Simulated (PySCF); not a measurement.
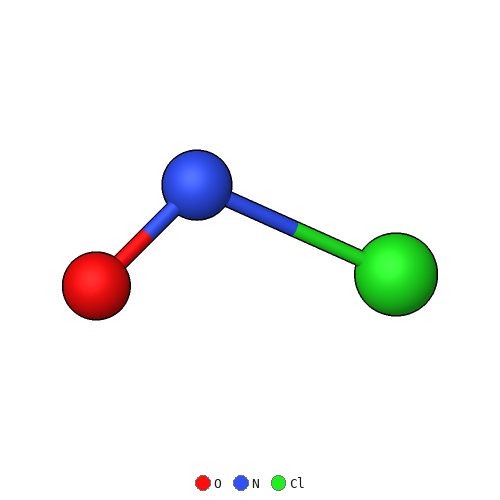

The computed structure is the end point of a GFN2-xTB optimisation. No frequency run is at hand to confirm it as a minimum.

Draw it as a skeletal formula.

SMILES: O=NCl

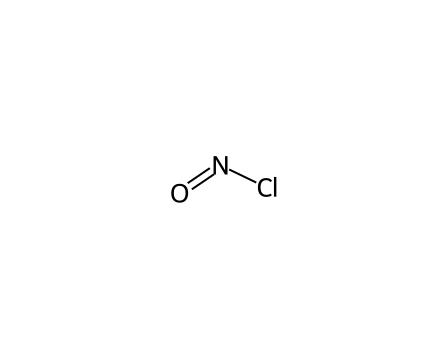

Run time: the TDDFT wB97X-D/def2-SVPD run behind this (3 atoms in its input) took 2.2 s of wall time on one thread (processor not recorded).
